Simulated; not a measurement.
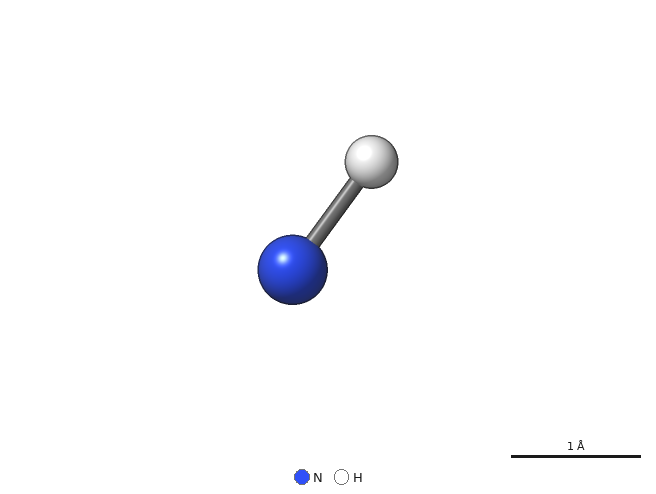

Starting geometry of the run.

The calculation was set up as follows.

```yaml
crystal:
  periodic: [false, false, false]
  atoms:
    - {symbol: N, position_ang: [0.000000, -0.000000, 0.130015]}
    - {symbol: H, position_ang: [-0.000000, 0.000000, -0.909587]}
basis:
  gaussian: {orbitals: def2-SVP}
magnetization: {spin_polarized: true, initial_magnetization: 2}
hamiltonian: {xc: {name: PBE}, dispersion: d4}
md: {timestep: 1 fs, n_steps: 50, ensemble: nvt_nose_hoover, temperature: 700, initial_velocities: maxwell_boltzmann, seed: 317}
```

It was started with:

```sh
dft run in.yaml --threads 2 --pin off --events-out ev --progress --plain --max-ram 22528MiB --backend cpu
```

Result (its end):

```
mean field -1499.40516290 eV, -55.1021234031 hartree, gradient 7.5e-6 eV, S^2 2.004726; 0 other end points of the search recorded, 0 dependent functions left out
the calculation of the forces begins
reference -1499.40517707 eV, -55.1021239240 hartree; 5, 3 occupied and 14, 16 virtual orbitals, 211 factors
md step    48: t =    48.00 fs  T =   858.7 K  F+E_penalty+E_count = -1499.40749611 eV  E_kin = 0.036998 eV  conserved = -1499.37212591 eV  (22 SCF iters, 3 dispersion substeps)
these checks for a lower state are left out or cut short: starts, cluster_reference, orbital_swaps, neighbouring_geometries, increment
211 factors; integrals over basis functions are off by at most 3.2e-4 eV
mean field -1499.40269041 eV, -55.1020325408 hartree, gradient 6.6e-6 eV, S^2 2.004475; 0 other end points of the search recorded, 0 dependent functions left out
the calculation of the forces begins
reference -1499.40270477 eV, -55.1020330686 hartree; 5, 3 occupied and 14, 16 virtual orbitals, 211 factors
md step    49: t =    49.00 fs  T =   798.6 K  F+E_penalty+E_count = -1499.40499119 eV  E_kin = 0.034409 eV  conserved = -1499.37234607 eV  (22 SCF iters, 3 dispersion substeps)
these checks for a lower state are left out or cut short: starts, cluster_reference, orbital_swaps, neighbouring_geometries, increment
211 factors; integrals over basis functions are off by at most 2.9e-4 eV
mean field -1499.37731807 eV, -55.1011001245 hartree, gradient 2.6e-5 eV, S^2 2.004302; 0 other end points of the search recorded, 0 dependent functions left out
the calculation of the forces begins
reference -1499.37733251 eV, -55.1011006553 hartree; 5, 3 occupied and 14, 16 virtual orbitals, 211 factors
211 factors; integrals over basis functions are off by at most 2.9e-4 eV
mean field -1499.37731807 eV, -55.1011001245 hartree, gradient 2.6e-5 eV, S^2 2.004302; 1 other end points of the search recorded, 0 dependent functions left out
the calculation of the forces begins
reference -1499.37733251 eV, -55.1011006553 hartree; 5, 3 occupied and 14, 16 virtual orbitals, 211 factors
md step    50: t =    50.00 fs  T =   267.3 K  F+E_penalty+E_count = -1499.37959255 eV  E_kin = 0.011519 eV  conserved = -1499.36992504 eV  (21 SCF iters, 3 dispersion substeps)
Total energy: -1499.37960699 eV, -55.1011842410 hartree
Atom 0 at    -0.000000    -0.000000     0.128705 Å, force     0.000000     0.000000     1.575774 eV/Å
Atom 1 at     0.000000     0.000000    -0.891379 Å, force    -0.000000    -0.000000    -1.575774 eV/Å
Dipole moment:    -0.000000     0.000000    -0.322494 e Å
```

Self-consistency was reached.

Timing: the calculation behind this (2 atoms in its input) took 4.5 s of wall time on 2 threads of AMD EPYC 7R13. The host was shared, and the program was a development build.
